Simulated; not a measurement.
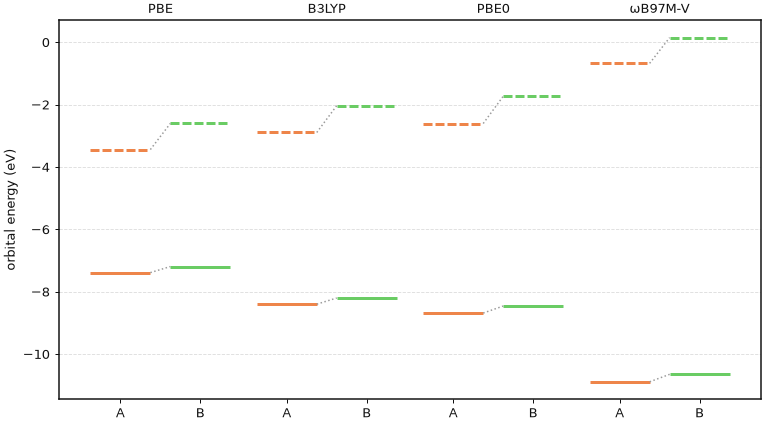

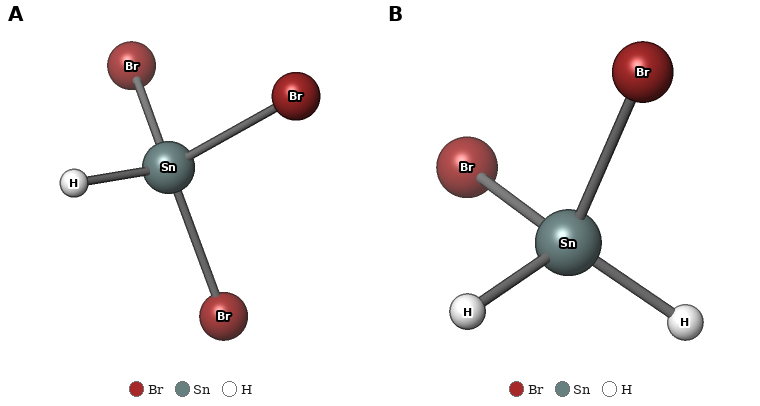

One change: A, SnHBr₃ (SMILES [Br][SnH]([Br])[Br]), becomes B, SnH₂Br₂ (SMILES [Br][SnH2][Br]). Br on Sn is replaced by H. HOMO (solid) and LUMO (dashed) computed in def2-TZVPP at PBE0-D4/def2-TZVP geometries, both minima by their frequencies, gas phase. Empty levels above zero depend strongly on the basis.

### What does the change do to HOMO and LUMO?

PBE: the HOMO rises by 0.19 eV, the LUMO rises by 0.84 eV, and the separation goes from 3.95 to 4.59 eV. B3LYP: the HOMO rises by 0.20 eV, the LUMO rises by 0.86 eV, and the separation goes from 5.51 to 6.17 eV. PBE0: the HOMO rises by 0.23 eV, the LUMO rises by 0.87 eV, and the separation goes from 6.08 to 6.73 eV. ωB97M-V: the HOMO rises by 0.24 eV, the LUMO rises by 0.82 eV, and the separation goes from 10.21 to 10.80 eV.

### Do the functionals agree on the effect?

They agree on the direction for both levels; the HOMO shift lies between 0.19 and 0.24 eV and the LUMO shift between 0.82 and 0.87 eV, while the separations themselves differ by up to 6.3 eV between functionals.

Known limits of this run: core potentials past krypton; spin-orbit coupling is left out, and with Sn it can shift these values.
